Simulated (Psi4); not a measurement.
## AsH3: property calculation

- system: AsH3
- method: SVWN-RPA/6-311G, RKS, DKH3 (Psi4 1.11)

The geometry comes from this level: PBE0-D4/def2-TZVP.

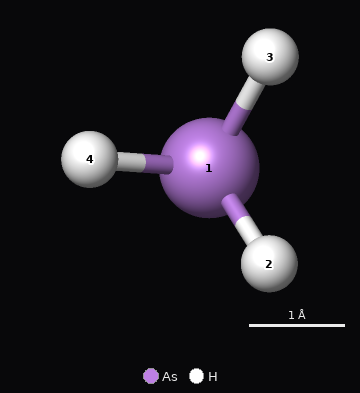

*The input geometry (ball-and-stick view, seen on its broad side; atoms are numbered from 1 in the order of the input).*

Input (job.py)
```python
import psi4

psi4.set_memory('1600 MB')
psi4.set_num_threads(1)
psi4.core.set_output_file('psi4.out', False)

molecule = psi4.geometry("""
0 1
As
H 1 1.521686
H 1 1.521665 2 91.98507
H 1 1.52171 3 91.98753 2 92.058
""")

psi4.set_options({
    'basis': '6-311G',
    'reference': 'rks',
    'scf_type': 'pk',
    'soscf': True,
    'dft_radial_points': 20,
    'dft_spherical_points': 50,
    'relativistic': 'dkh',
    'dkh_order': 3,
})

result, w = psi4.energy('svwn', return_wfn=True)
psi4.oeprop(w, 'MAYER_INDICES', 'QUADRUPOLE', 'ESP_AT_NUCLEI', 'DIPOLE', 'LOWDIN_CHARGES')
print('E =', round(result, 9))
for k, v in sorted(psi4.core.scalar_variables().items()):
    print(f'{k:45s} {v:18.10f}')
```

Run on 1 thread of INTEL XEON PLATINUM @ 2.30GHz (Emerald Rapids), 24 GiB of memory available, shared host.

Command:
```bash
python job.py
```

What the program printed
```
Relativistic analytic gradients are not implemented yet, re-routing to finite differences.

   => Loading Basis Set <=

    Name: 6-311G
    Role: ORBITAL
    Keyword: BASIS

         ---------------------------------------------------------
                                   SCF
                              RKS Reference
                        1 Threads,   1525 MiB Core
         ---------------------------------------------------------

  ==> Geometry <==

    Molecular point group: c1
    Full point group: C1

    Geometry (in Angstrom), charge = 0, multiplicity = 1:

       Center              X                  Y                   Z               Mass
    ------------   -----------------  -----------------  -----------------  -----------------
         AS           0.019651097904    -0.018956788737    -0.018311694825    74.921594570000
         H            0.019651097904    -0.018956788737     1.503374305175     1.007825032230
         H            0.019651097904     1.501795040495    -0.071020765319     1.007825032230
         H           -1.500162506816    -0.073592802691    -0.071064296523     1.007825032230

  Running in c1 symmetry.

  Rotational constants: A =      3.74442  B =      3.74426  C =      3.49086 [cm^-1]
  Rotational constants: A = 112254.74033  B = 112250.18568  C = 104653.23588 [MHz]
  Nuclear repulsion =   35.153178369028240

  Charge       = 0
  Multiplicity = 1
  Electrons    = 36
  Nalpha       = 18
  Nbeta        = 18

  ==> Algorithm <==

  SCF Algorithm Type is PK.
  DIIS enabled.
  MOM disabled.
  Fractional occupation disabled.
  Guess Type is SAD.
  Energy threshold   = 1.00e-06
  Density threshold  = 1.00e-06
  Integral threshold = 1.00e-12

  ==> Primary Basis <==

  Basis Set: 6-311G
    Blend: 6-311G
    Number of shells: 26
    Number of basis functions: 48
    Number of Cartesian functions: 50
    Spherical Harmonics?: true
    Max angular momentum: 2

  ==> DFT Potential <==

   => LibXC <=

    Version 7.1.2

   => Composite Functional: SVWN <=

    Slater exchange
    Vosko, Wilk & Nusair (VWN5_RPA)

    Deriv               =              1
    GGA                 =          FALSE
    Meta                =          FALSE

    Exchange Hybrid     =          FALSE
    MP2 Hybrid          =          FALSE

   => Exchange Functionals <=

    1.0000         XC_LDA_X

   => Correlation Functionals <=

    1.0000   XC_LDA_C_VWN_RPA

   => LibXC Density Thresholds  <==

    XC_LDA_C_VWN_RPA:  1.00E-15
    XC_LDA_X:  1.00E-15

   => Molecular Quadrature <=

    Radial Scheme          =       TREUTLER
    Pruning Scheme         =           NONE
    Nuclear Scheme         =       TREUTLER

    Blocking Scheme        =         OCTREE
    BS radius alpha        =              1
    Pruning alpha          =              1
    Radial Points          =             20
    Spherical Points       =             50
    Total Points           =           3937
    Total Blocks           =             49
    Max Points             =            220
    Max Functions          =             48
    Weights Tolerance      =       1.00E-15

   => Loading Basis Set <=

    Name: (6-311G AUX)
    Role: DECON
    Keyword: BASIS_RELATIVISTIC

  ==> Integral Setup <==

  Using in-core PK algorithm.
   Calculation information:
      Number of atoms:                   4
      Number of AO shells:              26
      Number of primitives:             48
      Number of atomic orbitals:        50
      Number of basis functions:        48

      Integral cutoff                 1.00e-12
      Number of threads:                 1

  Performing in-core PK
  Using 1384152 doubles for integral storage.
  We computed 61776 shell quartets total.
  Whereas there are 61776 unique shell quartets.

  ==> DiskJK: Disk-Based J/K Matrices <==

    J tasked:                  Yes
    K tasked:                   No
    wK tasked:                  No
    Memory [MiB]:             1143
    Schwarz Cutoff:          1E-12

  Cached 100.0% of DFT collocation blocks in 0.001 [GiB].

    Computing 3-order Douglas-Kroll-Hess integrals.
    Adding Douglas-Kroll-Hess corrections to the potential integrals.
  Minimum eigenvalue in the overlap matrix is 1.0663419657E-02.
  Reciprocal condition number of the overlap matrix is 2.2346864245E-03.
    Using symmetric orthogonalization.

  ==> Pre-Iterations <==

  SCF Guess: Superposition of Atomic Densities via on-the-fly atomic UHF (no occupation information).

   -------------------------
    Irrep   Nso     Nmo
   -------------------------
     A         48      48
   -------------------------
    Total      48      48
   -------------------------

  ==> Iterations <==

                        Total Energy        Delta E     RMS |[F,P]|

   @RKS iter SAD: -2250.03586909849128   -2.25004e+03   0.00000e+00
   @RKS iter   1: -2253.85794191300738   -3.82207e+00   8.83256e-02 ADIIS/DIIS
   @RKS iter   2: -2250.00043433355495    3.85751e+00   1.48754e-01 ADIIS
   @RKS iter   3: -2255.72048758652909   -5.72005e+00   2.53799e-02 ADIIS/DIIS
   @RKS iter   4: -2255.88407158955624   -1.63584e-01   7.83850e-03 ADIIS/DIIS
   @RKS iter   5: -2255.91866796849172   -3.45964e-02   1.62297e-03 SOKS, nmicro=4
   @RKS iter   6: -2255.92216421449575   -3.49625e-03   1.91510e-05 SOKS, nmicro=5
   @RKS iter   7: -2255.92216494982677   -7.35331e-07   1.04782e-07 SOKS, nmicro=conv
  Energy and wave function converged.

  ==> Post-Iterations <==

   Electrons on quadrature grid:
      Ntotal   =   36.0269674454 ; deviation = 2.697e-02

    Orbital Energies [Eh]
    ---------------------

    Doubly Occupied:

       1A   -427.757540     2A    -54.390449     3A    -47.903956
       4A    -47.903951     5A    -47.902368     6A     -6.896582
       7A     -4.868840     8A     -4.868823     9A     -4.863642
      10A     -1.481367    11A     -1.481139    12A     -1.477206
      13A     -1.477094    14A     -1.474554    15A     -0.623850
      16A     -0.354349    17A     -0.353759    18A     -0.264865

    Virtual:

      19A     -0.026825    20A     -0.026789    21A     -0.022904
      22A      0.151091    23A      0.151785    24A      0.186713
      25A      0.293238    26A      0.321461    27A      0.322281
      28A      0.440084    29A      1.377615    30A      1.378043
      31A      1.387964    32A      1.937340    33A      1.937982
      34A      1.945106    35A      2.000567    36A      2.000962
      37A      2.179798    38A      2.340197    39A      2.341785
      40A      5.725683    41A      5.769207    42A      5.769526
      43A      5.953164    44A     45.786633    45A    226.451845
      46A    226.463592    47A    226.463594    48A    730.044062

    Final Occupation by Irrep:
              A
    DOCC [    18 ]
    NA   [    18 ]
    NB   [    18 ]

  @RKS Final Energy: -2255.92216494982677

   => Energetics <=

    Nuclear Repulsion Energy =             35.1531783690282396
    One-Electron Energy =               -3213.5279215592877335
    Two-Electron Energy =                1004.9095876027299710
    DFT Exchange-Correlation Energy =     -82.4570093622972848
    Empirical Dispersion Energy =           0.0000000000000000
    VV10 Nonlocal Energy =                  0.0000000000000000
    Total Energy =                      -2255.9221649498267652

Computation Completed

Properties will be evaluated at   0.000000,   0.000000,   0.000000 [a0]

Properties computed using the SCF density matrix

 Multipole Moments:

 ------------------------------------------------------------------------------------
     Multipole            Electronic (a.u.)      Nuclear  (a.u.)        Total (a.u.)
 ------------------------------------------------------------------------------------

 L = 1.  Multiply by 2.5417464519 to convert [e a0] to [Debye]
 Dipole X            :          1.3492340           -1.5351645           -0.1859305
 Dipole Y            :         -1.2966202            1.4809244            0.1843042
 Dipole Z            :         -1.2522739            1.4305289            0.1782550
 Magnitude           :                                                    0.3167224

 ------------------------------------------------------------------------------------

	total time  =          1 seconds =       0.02 minutes

Properties will be evaluated at   0.000000,   0.000000,   0.000000 [a0]
OEProp: No title given, name of density matrix used for the following properties is 'SCF density'

 Electrostatic potentials at the nuclear coordinates:
 ---------------------------------------------
   Center     Electrostatic Potential (a.u.)
 ---------------------------------------------
    1 AS           -166.013023202710
    2  H            -1.032103364985
    3  H            -1.032022531828
    4  H            -1.031489342895
 ---------------------------------------------

 Multipole Moments:

 ------------------------------------------------------------------------------------
     Multipole            Electronic (a.u.)      Nuclear  (a.u.)        Total (a.u.)
 ------------------------------------------------------------------------------------

 L = 1.  Multiply by 2.5417464519 to convert [e a0] to [Debye]
 Dipole X            :          1.3492340           -1.5351645           -0.1859305
 Dipole Y            :         -1.2966202            1.4809244            0.1843042
 Dipole Z            :         -1.2522739            1.4305289            0.1782550
 Magnitude           :                                                    0.3167224

 L = 2.  Multiply by 1.3450342976 to convert [e a0^2] to [Debye ang]
 Quadrupole XX       :        -23.2600610            8.0849027          -15.1751583
 Quadrupole XY       :          0.1195842            0.4544085            0.5739927
 Quadrupole XZ       :          0.1157306            0.4388140            0.5545446
 Quadrupole YY       :        -23.2591275            8.1171106          -15.1420169
 Quadrupole YZ       :         -0.1136462           -0.4230735           -0.5367197
 Quadrupole ZZ       :        -23.2513340            8.1466484          -15.1046857
 Traceless XX        :         -0.0032201           -0.0313179           -0.0345380
 Traceless YY        :         -0.0022867            0.0008901           -0.0013966
 Traceless ZZ        :          0.0055068            0.0304278            0.0359346

 ------------------------------------------------------------------------------------
  Lowdin Charges: (a.u.)
   Center  Symbol    Alpha    Beta     Spin     Total
       1    AS    16.45083 16.45083  0.00000  0.09835
       2     H     0.51630  0.51630  0.00000 -0.03259
       3     H     0.51635  0.51635  0.00000 -0.03269
       4     H     0.51653  0.51653  0.00000 -0.03306

  Total alpha = 18.00000, Total beta = 18.00000, Total charge =  0.00000

  Mayer Bond Indices:

  Irrep: 1 Size: 4 x 4

                 1                   2                   3                   4

    1     0.00000000000000     0.97289514730123     0.97277785708134     0.97177083704221
    2     0.97289514730123     0.00000000000000     0.00297122962523     0.00290228307347
    3     0.97277785708134     0.00297122962523     0.00000000000000     0.00288664304372
    4     0.97177083704221     0.00290228307347     0.00288664304372     0.00000000000000

  Atomic Valences:

 #  #
 Irrep: 1
      1:    2.917443841424776
      2:    0.978768659999923
      3:    0.978635729750289
      4:    0.977559763159396
```

Standard output
```
E = -2255.92216495
CURRENT ENERGY                                  -2255.9221649498
CURRENT REFERENCE ENERGY                        -2255.9221649498
DD SOLVATION ENERGY                                 0.0000000000
DFT FUNCTIONAL TOTAL ENERGY                     -2255.9221649498
DFT TOTAL ENERGY                                -2255.9221649498
DFT VV10 ENERGY                                     0.0000000000
DFT XC ENERGY                                     -82.4570093623
ESP AT CENTER 1                                  -166.0130232027
ESP AT CENTER 2                                    -1.0321033650
ESP AT CENTER 3                                    -1.0320225318
ESP AT CENTER 4                                    -1.0314893429
GRID ELECTRONS ALPHA                               18.0134837227
GRID ELECTRONS BETA                                18.0134837227
GRID ELECTRONS TOTAL                               36.0269674454
NUCLEAR REPULSION ENERGY                           35.1531783690
ONE-ELECTRON ENERGY                             -3213.5279215593
PCM POLARIZATION ENERGY                             0.0000000000
PE ENERGY                                           0.0000000000
SCF ITERATION ENERGY                            -2255.9221649498
SCF ITERATIONS                                      7.0000000000
SCF TOTAL ENERGY                                -2255.9221649498
TWO-ELECTRON ENERGY                              1004.9095876027
XC GRID RADIAL POINTS                              20.0000000000
XC GRID SPHERICAL POINTS                           50.0000000000
XC GRID TOTAL POINTS                             3937.0000000000
```

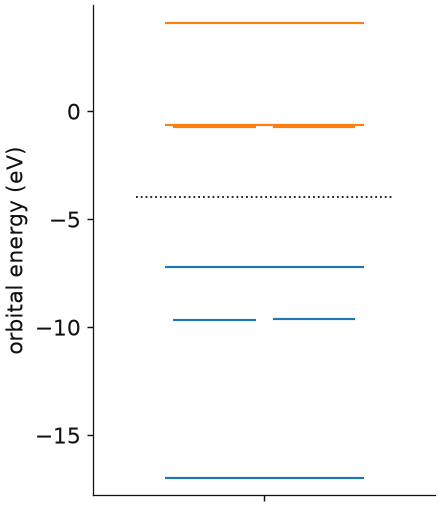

*Orbital energies near the frontier; the dotted line parts filled from empty levels, and levels within 0.02 eV of each other stand side by side.*

Highest filled −7.21 eV, lowest empty −0.73 eV, 6.48 eV apart.

Key numbers

| quantity | value |
| --- | --- |
| outcome | converged |
| total energy | −2255.922165 hartree |
| basis functions | 48 |
| HOMO | −7.21 eV |
| LUMO | −0.73 eV |
| dipole moment | 0.81 D |
| wall time | 1.6 s |
| peak memory | 0.21 GiB |

Settings chosen away from the usual ones: soscf set to true; grid set to [20, 50]. These settings are looser than, or depart from, a standard set-up, so the numbers are not reference values for this system.
